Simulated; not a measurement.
## WOF4 (SMILES O=[W](F)(F)(F)F): the vertical energy of the triplet above the singlet, rung by rung

WOF4 has 6 atoms, charge 0, and is taken as a singlet. As SMILES, `O=[W](F)(F)(F)F`. The coordinates come from a PBE0-D4/def2-TZVP relaxation.

```xyz
6

O    -1.6287   -0.2469   -0.4712
W    -0.0408   -0.0062   -0.0118
F    -0.1237    1.1673    1.4129
F     0.5347    1.4404   -1.0068
F     0.9587   -1.0408   -1.1714
F     0.2999   -1.3139    1.2482
```

Quantity: the vertical energy of the triplet above the singlet, in eV. The values are calculated.

```json
{"level": "HF/def2-SVP (core potential)", "kind": "Hartree–Fock", "program": "unnamed code", "value (eV)": "3.46", "CPU time (all runs)": "42 s"}
{"level": "SVWN5/def2-SVP (core potential)", "kind": "LDA", "program": "unnamed code", "value (eV)": "5.45", "CPU time (all runs)": "22 s"}
{"level": "PBE/def2-SVP (core potential)", "kind": "GGA", "program": "unnamed code", "value (eV)": "5.26", "CPU time (all runs)": "56 s"}
{"level": "revPBE/def2-SVP (core potential)", "kind": "GGA", "program": "unnamed code", "value (eV)": "5.24", "CPU time (all runs)": "59 s"}
{"level": "r2SCAN/def2-SVP (core potential)", "kind": "meta-GGA", "program": "unnamed code", "value (eV)": "5.29", "CPU time (all runs)": "3.1 min"}
{"level": "B3LYP/def2-SVP (core potential)", "kind": "global hybrid", "program": "unnamed code", "value (eV)": "5.26", "CPU time (all runs)": "34 s"}
{"level": "MP2/def2-SVP (core potential)", "kind": "perturbation theory", "program": "unnamed code", "value (eV)": "6.84", "CPU time (all runs)": "45 s"}
{"level": "CCSD/def2-SVP (core potential)", "kind": "coupled cluster or CI", "program": "unnamed code", "value (eV)": "5.46", "CPU time (all runs)": "5.6 min"}
```

Spin-orbit coupling, which can split open shells on such heavy atoms by tenths of an eV, is left out. The values span 3.46 to 6.84 eV. Times are those of the runs behind each value, whatever else they computed, on shared processors: orders of magnitude only.

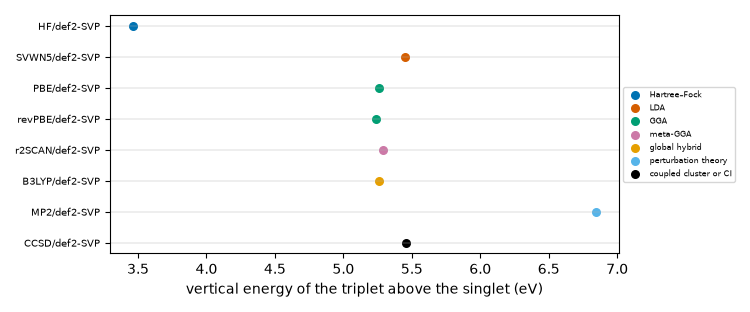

The values of the table, level by level.

Hardware used for the timed run behind this: one thread of Intel Xeon 6975P-C (Granite Rapids). The host was shared with other jobs. The program was a development build.
